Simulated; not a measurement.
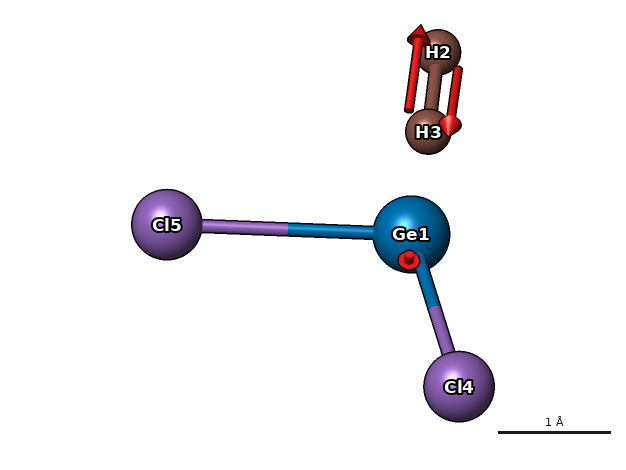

Arrows show the forces on the atoms, 0.3 Å of arrow for 1 eV/Å; forces under a tenth of the largest aren't drawn. Level of theory: PBE0-D4/def2-SVP.

### Along which bond is the force strongest?

H2–H3, now 0.968 Å: the forces pull its atoms together, so a first step downhill shortens it.

List the force components in the frame of the picture (x right, y up, z towards the viewer), in eV/Å.

```json
{"atom": "Ge1", "Fx": "−0.05", "Fy": "−0.53", "Fz": "−0.82"}
{"atom": "H2", "Fx": "−0.30", "Fy": "−2.06", "Fz": "2.37"}
{"atom": "H3", "Fx": "0.37", "Fy": "2.62", "Fz": "−1.65"}
{"atom": "Cl4", "Fx": "−0.02", "Fy": "−0.04", "Fz": "0.07"}
{"atom": "Cl5", "Fx": "0.00", "Fy": "0.00", "Fz": "0.03"}
```

Run time: the PBE0-D4/def2-SVP run behind this (5 atoms in its input) took 36 s of wall time on 2 threads of Intel Xeon Platinum 8259CL. The host was shared with other jobs. The program was a development build.
